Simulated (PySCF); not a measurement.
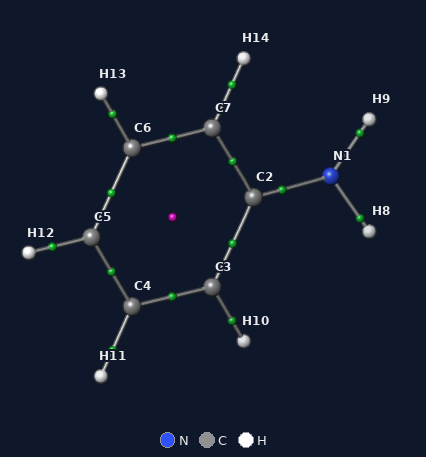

Figure. C$_{6}$H$_{7}$N, SMILES `Nc1ccccc1`. Molecular graph of the electron density (QTAIM): bond paths, bond critical points (green), ring points (magenta, if any); weak paths are dashed.

Level of theory: PBE0/def2-SVPD (PySCF), at a geometry from GFN2-xTB. No frequency check shows the geometry to be a minimum.

Coordinates in Å:

```
N1      -2.3094   -0.0001    0.0722
C2      -0.9297    0.0001   -0.0008
C3      -0.2192   -1.2004   -0.0021
C4       1.1617   -1.1958   -0.0013
C5       1.8606   -0.0001   -0.0013
C6       1.1618    1.1957   -0.0013
C7      -0.2190    1.2005   -0.0021
H8      -2.7709   -0.8467   -0.2180
H9      -2.7708    0.8470   -0.2180
H10     -0.7621   -2.1354   -0.0025
H11      1.6970   -2.1344   -0.0039
H12      2.9402   -0.0001   -0.0029
H13      1.6973    2.1342   -0.0039
H14     -0.7618    2.1356   -0.0025
```

How many critical points of each kind are there, and does the count close?

Answer. 14 nuclei, 14 bond, 1 ring and 0 cage critical points: 14 − 14 + 1 − 0 = 1, as the Poincaré–Hopf relation requires.

Give the properties at the bond critical points.

Answer.
```tsv
bond	length (Å)	ρ (a.u.)	∇²ρ (a.u.)	ε	H (a.u.)
N1–H8 (2 alike)	1.007	0.341	−1.60	0.05	−0.450
C3–C4 (2 alike)	1.381	0.313	−0.80	0.23	−0.303
C5–C6 (2 alike)	1.385	0.311	−0.80	0.21	−0.301
C2–C7 (2 alike)	1.395	0.308	−0.78	0.23	−0.294
N1–C2	1.382	0.307	−0.95	0.05	−0.462
C6–H13 (2 alike)	1.081	0.284	−1.08	0.01	−0.310
C5–H12	1.080	0.283	−1.06	0.02	−0.308
C3–H10 (2 alike)	1.081	0.281	−1.04	0.02	−0.304
```

What kind of interaction is C5–H12?

Answer. Shared-shell (covalent): ρ = 0.283, ∇²ρ = −1.06, H = −0.308 a.u.

Timing: the PySCF run behind this (14 atoms in its input) took 16 s of wall time on one thread of Intel Xeon 6975P-C (Granite Rapids). The host was shared, so the time is rough.
